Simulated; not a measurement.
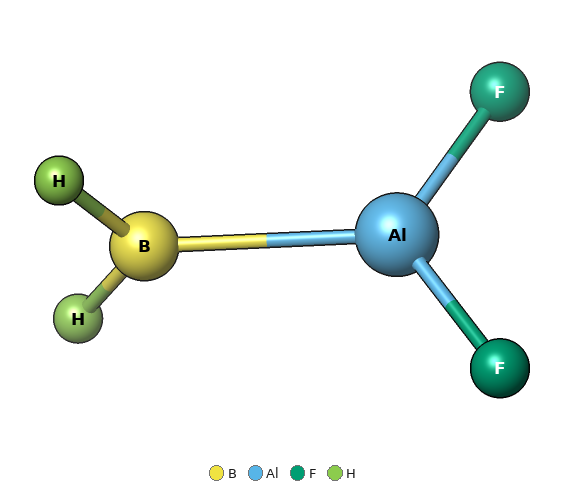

Computed geometry: PBE0-D4/def2-TZVP optimisation. No frequency run is at hand to confirm it as a minimum. Method: RKS PBE0-D4/def2-TZVPP.

What does the calculation give?

The species is AlBF2H2.
- HOMO energy (Kohn–Sham orbital): −8.67 eV
- LUMO energy (Kohn–Sham orbital): −2.91 eV
- HOMO–LUMO gap: 5.76 eV

Time and hardware: the PBE0-D4/def2-TZVPP run behind this (6 atoms in its input) needed 3.1 s on 2 threads of Intel Xeon Platinum 8259CL. The host was shared with other jobs. The program was a development build.
